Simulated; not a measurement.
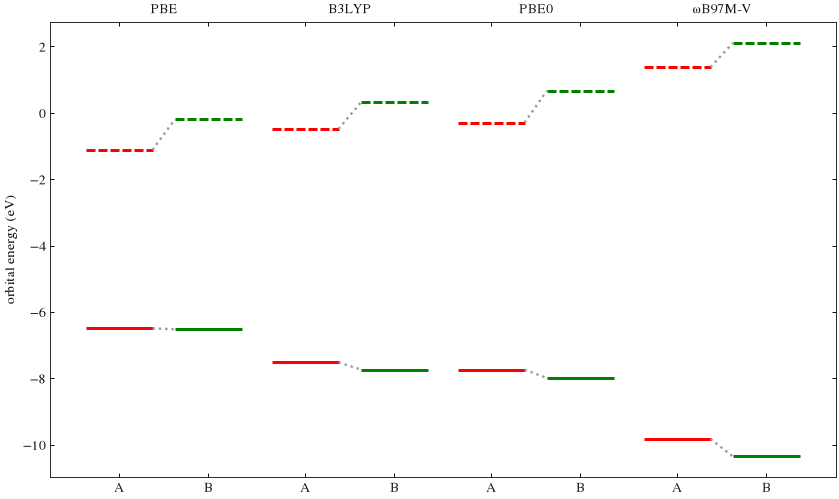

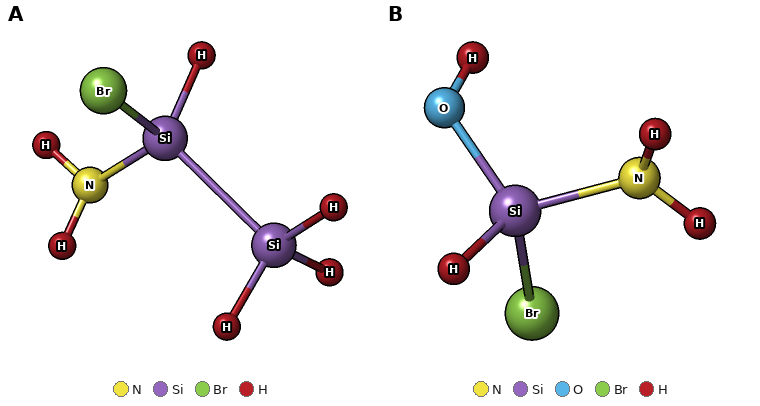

One change: A, Si₂NH₆Br (SMILES N[Si@H]([SiH3])Br), becomes B, SiNH₄OBr (SMILES N[Si@@H](O)Br). SiH₃ on Si is replaced by OH. HOMO (solid) and LUMO (dashed) computed in def2-TZVPP at PBE0-D4/def2-TZVP geometries, both minima by their frequencies, gas phase. Empty levels above zero depend strongly on the basis.

> What does the change do to HOMO and LUMO?

PBE: the HOMO falls by 0.03 eV, the LUMO rises by 0.92 eV, and the separation goes from 5.38 to 6.33 eV. B3LYP: the HOMO falls by 0.21 eV, the LUMO rises by 0.80 eV, and the separation goes from 7.04 to 8.05 eV. PBE0: the HOMO falls by 0.25 eV, the LUMO rises by 0.96 eV, and the separation goes from 7.45 to 8.65 eV. ωB97M-V: the HOMO falls by 0.53 eV, the LUMO rises by 0.73 eV, and the separation goes from 11.21 to 12.46 eV.

> Do the functionals agree on the effect?

They agree on the direction for both levels; the HOMO shift lies between −0.53 and −0.03 eV and the LUMO shift between 0.73 and 0.96 eV, while the separations themselves differ by up to 6.1 eV between functionals.
